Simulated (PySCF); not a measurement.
**C₇H₅F₃: runs on many settings**

Aim: see how C₇H₅F₃ (`Fc1ccccc1C(F)F`) answers to the choice of functional, basis, grid and SCF options.

Computed with PySCF 2.14.0, with density-fitted response routines of our own, on a single molecule, in the gas phase or a continuum. Atoms count from 0, in the outputs and in this text.

**1. The molecule as given**

15 atoms, charge 0, multiplicity 1; geometry from: GFN2-xTB.

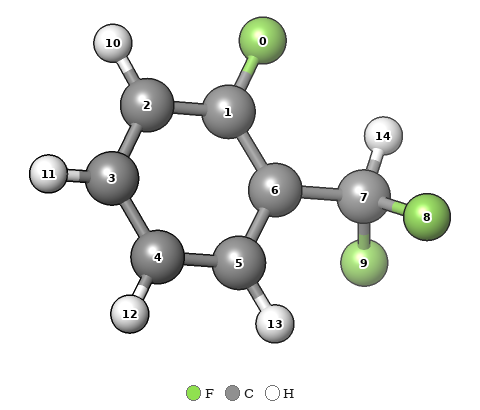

The starting geometry (fluorine green, carbon grey, hydrogen white), atoms numbered; sticks join atoms by distance.

**2. NMR shieldings: LC-wPBE/cc-pVDZ**

What the job is given:

```
{"job": {"kind": "nmr", "xc": "LC-wPBE", "basis": "cc-pVDZ", "pop": true, "scf": {"aux": "def2-qzvpp-jkfit"}}, "charge": 0, "multiplicity": 1}
F      1.134109     2.146355    -0.341503
C      0.229382     1.159890    -0.182820
C     -1.116384     1.472213    -0.231765
C     -2.045126     0.458632    -0.071698
C     -1.628068    -0.846559     0.133370
C     -0.278483    -1.145511     0.179933
C      0.669243    -0.141409     0.021033
C      2.136471    -0.469609     0.067980
F      2.480112    -0.975633     1.281829
F      2.441804    -1.439314    -0.833221
H     -1.416931     2.494860    -0.394277
H     -3.098102     0.691274    -0.108598
H     -2.355265    -1.633926     0.255412
H      0.058200    -2.158934     0.335953
H      2.784625     0.395662    -0.133541
```

Level: GIAO LC-wPBE/cc-pVDZ NMR shielding, non-relativistic, gas phase.

Run with:

```console
$ OMP_NUM_THREADS=1 python probes_run.py task.json out
```

One launch serves the whole session: the jobs run in the order shown.

What it wrote:

```text
final grid: 140128 points
cycle   1  E = -568.7689656654  dE =  2.401e+00  |g| = 9.482e-01  |ddm| = 7.443e+00
cycle   2  E = -568.7794857900  dE = -1.052e-02  |g| = 1.014e+00  |ddm| = 2.747e+00
cycle   3  E = -568.9432743605  dE = -1.638e-01  |g| = 6.710e-02  |ddm| = 1.303e+00
cycle   4  E = -568.9442323541  dE = -9.580e-04  |g| = 2.931e-02  |ddm| = 1.599e-01
cycle   5  E = -568.9444385741  dE = -2.062e-04  |g| = 8.461e-03  |ddm| = 6.844e-02
cycle   6  E = -568.9444555017  dE = -1.693e-05  |g| = 2.233e-03  |ddm| = 1.687e-02
cycle   7  E = -568.9444567576  dE = -1.256e-06  |g| = 6.396e-04  |ddm| = 4.547e-03
cycle   8  E = -568.9444570177  dE = -2.600e-07  |g| = 2.536e-04  |ddm| = 1.924e-03
cycle   9  E = -568.9444570581  dE = -4.040e-08  |g| = 9.468e-05  |ddm| = 6.179e-04
cycle  10  E = -568.9444570652  dE = -7.113e-09  |g| = 3.791e-05  |ddm| = 3.385e-04
cycle  11  E = -568.9444570665  dE = -1.321e-09  |g| = 2.279e-05  |ddm| = 1.218e-04
cycle  12  E = -568.9444570669  dE = -3.783e-10  |g| = 9.098e-06  |ddm| = 7.275e-05
converged SCF energy = -568.9444570669

GIAO shielding tensors (ppm)
atom      isotropic    diamagn.    paramagn.     s11        s22        s33       span
  0 F      324.045     473.622    -149.577    244.388    316.204    411.542    167.155
  1 C       37.276     253.355    -216.079    -45.289     50.450    106.668    151.957
  2 C       82.888     257.725    -174.837     -0.455     64.052    185.068    185.524
  3 C       66.384     254.365    -187.981    -39.700     46.256    192.595    232.295
  4 C       75.205     254.622    -179.417    -28.909     58.209    196.315    225.224
  5 C       68.430     256.078    -187.648    -34.383     43.792    195.881    230.264
  6 C       71.431     261.637    -190.206      4.606     37.244    172.443    167.837
  7 C       91.414     243.018    -151.604     71.660     91.085    111.497     39.837
  8 F      319.861     471.145    -151.284    229.285    344.386    385.912    156.628
  9 F      323.443     471.682    -148.239    232.216    349.247    388.866    156.650
 10 H       24.521      30.417      -5.896     21.000     24.582     27.981      6.982
 11 H       24.018      29.662      -5.644     20.816     24.097     27.140      6.324
 12 H       24.277      30.544      -6.266     20.939     24.445     27.448      6.508
 13 H       23.606      32.531      -8.926     19.950     21.888     28.980      9.030
 14 H       24.696      29.006      -4.310     20.965     24.599     28.524      7.560
```

Run time: 49 s. Hardware: 1 thread of Arm Neoverse V1, shared host; peak memory 0.84 GiB.

Shifts follow as δ = σ(reference) − σ, with reference shieldings (ppm) from runs at the same level and on the same kind of geometry: 1H TMS 31.81, 13C TMS 203.1, 19F CFCl3 222.6. The references are single molecules in the gas phase, so shifts against H2O, NH3, PH3, H3PO4 or CFCl3 are not on the usual liquid scales and can be off by tens of ppm. Atoms listed in one row are averaged.

```
 atoms                                               environment  σ (ppm)  δ (ppm)
    C1                          aromatic carbon bearing fluorine     37.3    165.9
    C3                                               aromatic CH     66.4    136.7
    C5                                               aromatic CH     68.4    134.7
    C6                               substituted aromatic carbon     71.4    131.7
    C4                                               aromatic CH     75.2    127.9
    C2                                               aromatic CH     82.9    120.2
    C7                 sp3 CH bonded to 2 F, on an aromatic ring     91.4    111.7
   H13                                hydrogen on an aromatic CH    23.61     8.20
   H11                                hydrogen on an aromatic CH    24.02     7.79
   H12                                hydrogen on an aromatic CH    24.28     7.53
   H10                                hydrogen on an aromatic CH    24.52     7.29
   H14  hydrogen on an sp3 CH bonded to 2 F, on an aromatic ring    24.70     7.11
F8, F9                                   fluorine of a CF2 group    321.7    -99.0
    F0                                             aryl fluorine    324.0   -101.4
```

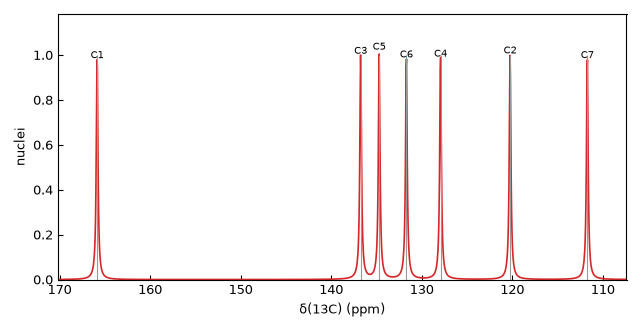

13C lines at the computed shifts, without couplings. Lines are broadened to a width of 0.22 ppm (Lorentzian).

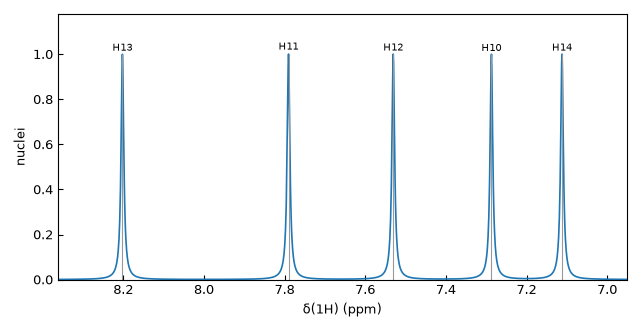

1H lines at the computed shifts, without couplings. Lines are broadened to a width of 0.01 ppm (Lorentzian).

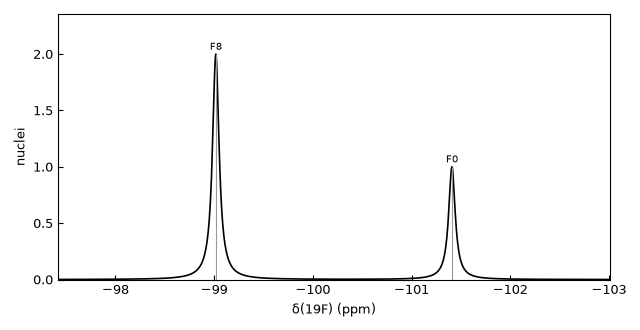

19F lines at the computed shifts, without couplings. Lines are broadened to a width of 0.08 ppm (Lorentzian).

Charges from the same density, by scheme (e):

```
 atoms  Mulliken    IAO  Hirshfeld  ESP fit
    F0     -0.13  -0.26      -0.06    -0.18
    C1      0.11   0.30       0.09     0.31
    C2      0.00  -0.19      -0.07    -0.30
    C3      0.02  -0.13      -0.03    -0.05
    C4      0.01  -0.16      -0.05    -0.21
    C5      0.06  -0.12      -0.04    -0.11
    C6     -0.21  -0.09      -0.05    -0.10
    C7      0.39   0.43       0.13     0.27
F8, F9     -0.18  -0.29      -0.10    -0.19
```

IAO charges:

F0 -0.26; C1 0.30; C2 -0.19; C3 -0.13; C4 -0.16; C5 -0.12; C6 -0.09; C7 0.43; F8 -0.29; F9 -0.29; H10 0.17; H11 0.16; H12 0.16; H13 0.17; H14 0.15

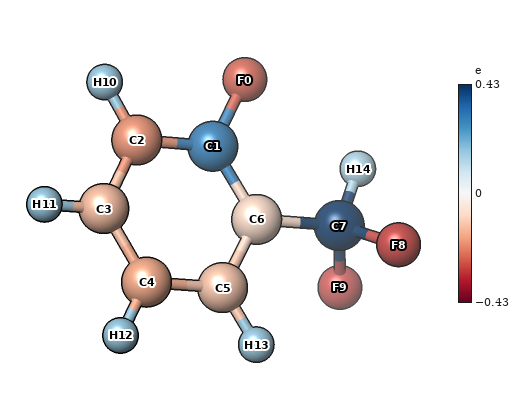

IAO charges, as colours on the atoms.

Mayer bond orders: F0–C1 1.20, C1–C2 1.42, C2–C3 1.46, C3–C4 1.45, C4–C5 1.48, C5–C6 1.41, C6–C7 1.02, C7–F8 1.14, C7–F9 1.14, C6–C1 1.34.

Ring of atoms C1, C2, C3, C4, C5, C6: NICS(0) -10.2, NICS(1) -11.1, NICS(1)zz -27.9 ppm (means of both faces).

The fields below are evaluated on a grid from the run's orbitals.

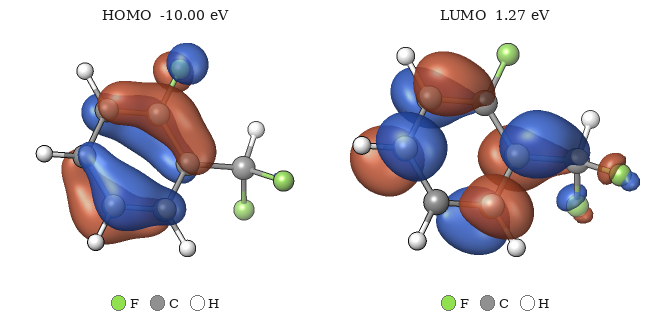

Frontier orbitals at LC-wPBE/cc-pVDZ; each surface holds 70 % of the orbital's density, blue and red mark the sign.

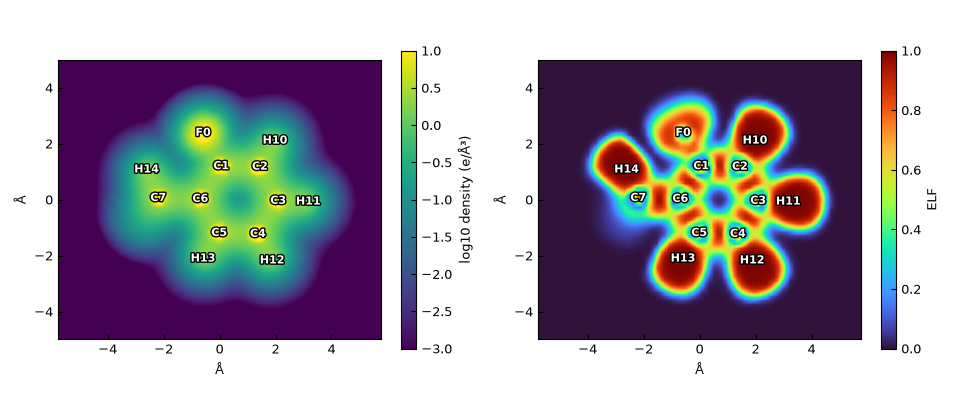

Density (left) and ELF (right) in a plane through or near 13 of the atoms.

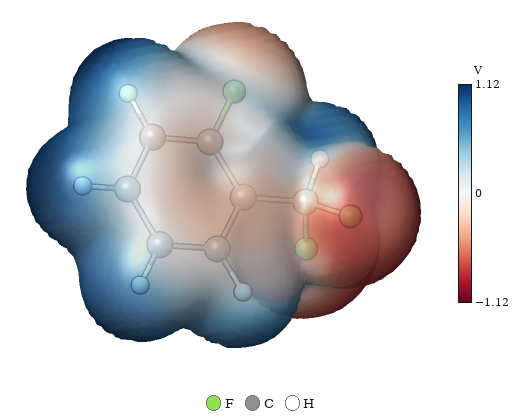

The potential that a unit positive charge feels on the 0.002 e/bohr³ surface, from -0.83 V near F8 to 1.12 V near H11.

**3. NMR shieldings: WP04/pcseg-1**

Same as in step 2 but for these lines:

```diff
@@ -1,2 +1,2 @@
-{"job": {"kind": "nmr", "xc": "LC-wPBE", "basis": "cc-pVDZ", "pop": true, "scf": {"aux": "def2-qzvpp-jkfit"}}, "charge": 0, "multiplicity": 1}
+{"job": {"kind": "nmr", "xc": "WP04", "basis": "pcseg-1", "pop": true, "gauge": [10, 10, 10], "scf": {"max_cycle": 99}}, "charge": 0, "multiplicity": 1}
 F      1.134109     2.146355    -0.341503
```

Level: common gauge origin WP04/pcseg-1 NMR shielding, non-relativistic, gas phase.

What it wrote:

```text
final grid: 140128 points
cycle   1  E = -580.5327324509  dE =  1.647e+00  |g| = 1.112e+00  |ddm| = 4.609e+00
cycle   2  E = -580.1862546711  dE =  3.465e-01  |g| = 1.816e+00  |ddm| = 2.416e+00
cycle   3  E = -580.7397063372  dE = -5.535e-01  |g| = 1.988e-01  |ddm| = 1.609e+00
cycle   4  E = -580.7489410663  dE = -9.235e-03  |g| = 8.420e-02  |ddm| = 3.202e-01
cycle   5  E = -580.7507378210  dE = -1.797e-03  |g| = 3.123e-02  |ddm| = 1.173e-01
cycle   6  E = -580.7509950577  dE = -2.572e-04  |g| = 5.497e-03  |ddm| = 3.625e-02
cycle   7  E = -580.7510014430  dE = -6.385e-06  |g| = 2.331e-03  |ddm| = 7.564e-03
cycle   8  E = -580.7510026536  dE = -1.211e-06  |g| = 4.959e-04  |ddm| = 2.534e-03
cycle   9  E = -580.7510027060  dE = -5.243e-08  |g| = 1.800e-04  |ddm| = 6.613e-04
cycle  10  E = -580.7510027128  dE = -6.835e-09  |g| = 9.495e-05  |ddm| = 2.850e-04
cycle  11  E = -580.7510027152  dE = -2.388e-09  |g| = 1.225e-05  |ddm| = 1.216e-04
cycle  12  E = -580.7510027153  dE = -3.092e-11  |g| = 3.783e-06  |ddm| = 1.621e-05
converged SCF energy = -580.7510027153

GIAO shielding tensors (ppm)
atom      isotropic    diamagn.    paramagn.     s11        s22        s33       span
  0 F      644.125    1348.836    -704.711    264.137    766.675    901.563    637.425
  1 C       13.041     633.538    -620.497   -103.816     -8.444    151.382    255.198
  2 C       90.787     443.943    -353.155   -178.184    115.940    334.606    512.791
  3 C      -79.572    -145.148      65.576   -286.320   -121.182    168.785    455.106
  4 C     -140.080    -396.094     256.013   -274.834   -256.328    110.922    385.756
  5 C      -76.973     -94.922      17.949   -286.678   -123.988    179.746    466.424
  6 C      135.277     547.905    -412.628     15.523    156.845    233.463    217.940
  7 C      339.599     962.494    -622.896    104.679    403.581    510.536    405.856
  8 F      578.864    1234.398    -655.534    229.400    613.774    893.419    664.018
  9 F      206.579     -65.471     272.050   -161.924    196.585    585.077    747.001
 10 H      112.847     294.562    -181.715   -338.915    120.969    556.488    895.403
 11 H     -273.900    -825.504     551.604   -661.106   -410.578    249.983    911.089
 12 H     -421.926   -1254.844     832.918   -765.383   -638.571    138.176    903.559
 13 H     -233.717    -712.662     478.945   -607.099   -397.189    303.136    910.234
 14 H      459.006    1305.234    -846.228    -33.566    661.288    749.296    782.862
```

Wall time 16 s (1 thread of Arm Neoverse V1, shared host); peak memory 0.88 GiB.

It converged, yet the result is unsound: a common gauge origin replaces GIAOs, so the shieldings depend on where the origin lies. Its shieldings differ from those of step 2 (LC-wPBE/cc-pVDZ) by up to 446 ppm (H12).

[end of part 1 of 2]
